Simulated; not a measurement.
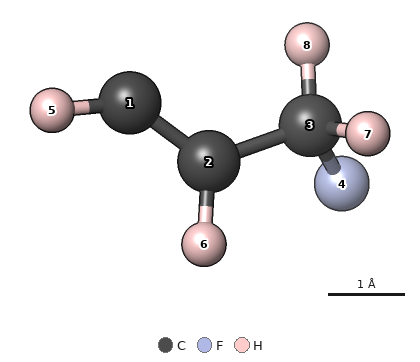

Figure 1. The structure as given in the input (ball-and-stick view, seen at a tilt; atoms are numbered from 1 in the order of the input). Bond lengths as drawn: C–C 1.32 to 1.50 Å, C–F 1.38 Å and C–H 1.09 to 1.11 Å.

# Single-point calculation, with input and output: C3H4F

System: C3H4F, multiplicity 2.
Method: B3LYP/def2-SVP, UKS.

The geometry was optimised with r2SCAN/def2-SVP.

The input
```yaml
crystal:
  periodic: [false, false, false]
  atoms:
    - {symbol: C, position_ang: [-0.723043, -0.146642, -1.167765]}
    - {symbol: C, position_ang: [0.312364, -0.355432, -0.381058]}
    - {symbol: C, position_ang: [0.446735, 0.164497, 1.019494]}
    - {symbol: F, position_ang: [1.676203, 0.778628, 1.179416]}
    - {symbol: H, position_ang: [-1.054214, -0.428044, -2.167452]}
    - {symbol: H, position_ang: [1.162696, -0.970624, -0.729966]}
    - {symbol: H, position_ang: [0.392318, -0.671806, 1.741745]}
    - {symbol: H, position_ang: [-0.353159, 0.886923, 1.252686]}
basis:
  gaussian:
    orbitals: def2-SVP
magnetization:
  spin_polarized: true
  initial_magnetization: 1
hamiltonian:
  xc: {name: B3LYP}
```

Run as:
```bash
dft run run.yaml --threads 1 --pin off --max-ram 3480MiB --events-out events.jsonl --progress --plain --runs-dir runs
```

Log
```
Functional definition: B3LYP
  name "B3LYP"
  parameter a0 = 0.2
  parameter ax = 0.72
  parameter ac = 0.81
  exchange = (1 - a0 - ax)*slater_x + ax*b88_x + a0*exact_x
  correlation = (1 - ac)*vwn_rpa_c + ac*lyp_c
775 factors; integrals over basis functions are off by at most 1.2e-3 eV
mean field evaluation 1: about -5881.5936 eV, gradient 2.7e1 eV
mean field evaluation 2: about -5881.5736 eV, gradient 2.7e1 eV
mean field evaluation 4: about -5885.2639 eV, gradient 2.0e0 eV
mean field evaluation 8: about -5885.4546 eV, gradient 1.5e-1 eV
mean field evaluation 16: about -5885.4554 eV, gradient 5.1e-4 eV
mean field -5885.45535285 eV, -216.2864949123 hartree, gradient 5.1e-5 eV, S^2 0.760829; 0 other end points of the search recorded, 0 dependent functions left out
reference -5885.45553610 eV, -216.2865016465 hartree; 16, 15 occupied and 60, 61 virtual orbitals, 775 factors
Total energy: -5885.45553610 eV, -216.2865016465 hartree
```

Key numbers

- outcome: converged
- total energy: −216.286502 hartree
- basis functions: 76
- ⟨S²⟩: 0.761
- SCF solution under orbital rotations: stable
- hardware: 1 thread of Arm Neoverse V2, 24 GiB of memory available, shared host
- wall time: 3 s
- peak memory: 0.16 GiB
